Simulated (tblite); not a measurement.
# Frequency calculation, with input and output: C5H10BCl2NSi2

The run: frequency calculation of C5H10BCl2NSi2. Method and program: GFN2-xTB harmonic vibrations, gas phase (tblite 0.8.0).

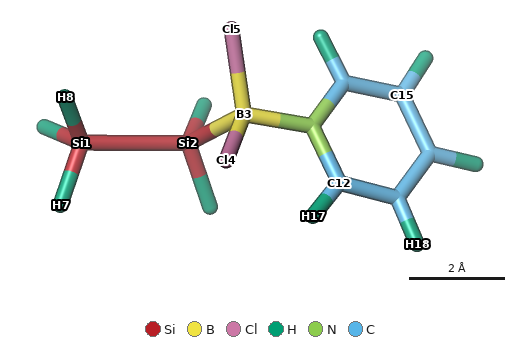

*The structure as given in the input (stick view, seen at an oblique angle; atoms are numbered from 1 in the order of the input).*

### Input
```
{"job": {"kind": "ir", "xc": "GFN2-xTB", "basis": "xTB"}, "charge": 0, "multiplicity": 1}
Si    -1.551302    -0.479723    -0.115038
Si     0.468768     0.507765    -0.664074
B      1.984815    -0.020396     0.552880
Cl     2.112468    -1.867203     0.644800
Cl     1.717833     0.676821     2.246398
H     -2.660625     0.429196    -0.416086
H     -1.780139    -1.697143    -0.896878
H     -1.659202    -0.842877     1.297372
H      0.868082     0.194057    -2.055187
H      0.399576     1.983770    -0.709619
N      3.258546     0.556652    -0.053986
C      3.935450    -0.119513    -1.002881
C      4.981599     0.436480    -1.699862
C      5.375312     1.740434    -1.426527
C      4.683913     2.430592    -0.438694
C      3.646974     1.816924     0.222949
H      3.608070    -1.131707    -1.181541
H      5.489920    -0.151926    -2.446683
H      6.193854     2.198422    -1.957454
H      4.953205     3.440913    -0.175962
H      3.094001     2.317217     1.002487
```

The first line tells a small driver script what to run in tblite; the rest is the geometry in Å.

Hardware: 1 CPU thread, shared host.

Launch command:
```bash
OMP_NUM_THREADS=1 python <driver script> task.json out
```

### The program's output
```
mode    cm-1     km/mol
  1     -28.0      0.02
  2      25.1      0.23
  3      44.6      1.04
  4      53.4      0.05
  5      82.8      1.22
  6     109.6      0.02
  7     164.6      2.82
  8     166.3      3.32
  9     209.5     10.06
 10     233.9      5.35
 11     291.2      1.26
 12     334.1      4.72
 13     361.2     35.78
 14     363.7      1.49
 15     426.5     28.96
 16     451.7     14.16
 17     461.2      2.67
 18     475.1     41.79
 19     542.3      6.29
 20     558.8     47.21
 21     608.8      0.39
 22     638.9    614.37
 23     654.7     31.47
 24     656.5     14.21
 25     695.2     11.49
 26     746.0    185.90
 27     758.9     17.88
 28     773.7    473.20
 29     804.4    119.64
 30     806.3    129.78
 31     843.5    222.34
 32     869.1      0.09
 33     891.3      0.18
 34     918.4      0.00
 35     919.0      0.67
 36    1002.0      1.89
 37    1077.3    111.03
 38    1091.6      5.87
 39    1111.0      0.53
 40    1160.6      0.10
 41    1205.0      5.49
 42    1271.3      8.05
 43    1307.2      1.50
 44    1417.1     13.02
 45    1422.8     67.91
 46    1523.5      0.02
 47    1581.8    190.72
 48    2102.7    347.64
 49    2132.1    194.30
 50    2237.1    336.79
 51    2243.6    260.44
 52    2267.4    223.09
 53    3101.9      4.68
 54    3103.0      0.64
 55    3107.8      2.48
 56    3113.9      9.99
 57    3118.8      4.48
ZPE 350.912  H(298)-E 391.615  G(298)-E 243.884 kJ/mol  S 495.49 J/(mol K)
```

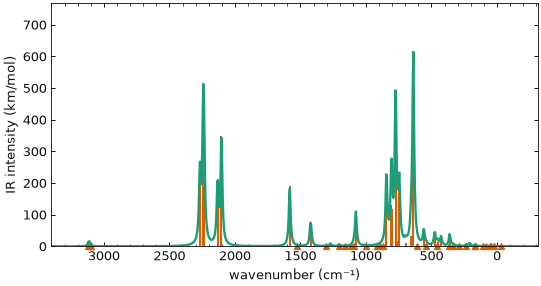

*Harmonic infrared spectrum, unscaled: sticks (degenerate modes added up, dark ones marked on the axis) with a Lorentzian envelope of 16 cm⁻¹ full width, scaled to the tallest stick; imaginary modes are drawn at negative wavenumbers.*

57 modes from 28i to 3119 cm⁻¹, 1 imaginary beyond 8i (28i cm⁻¹): not a clean minimum; so soft a mode can be a shallow saddle, an incomplete relaxation or noise of the force constants. The strongest line is at 639 cm⁻¹ (614 km/mol).

### Results in brief

```csv
quantity,value
outcome,converged
total energy,−886.4203 eV
zero-point energy,83.8700 kcal/mol
wall time,1.8 s
peak memory,0.43 GiB
```

Hardware used: one thread of Arm Neoverse V1. The machine was shared with other jobs.
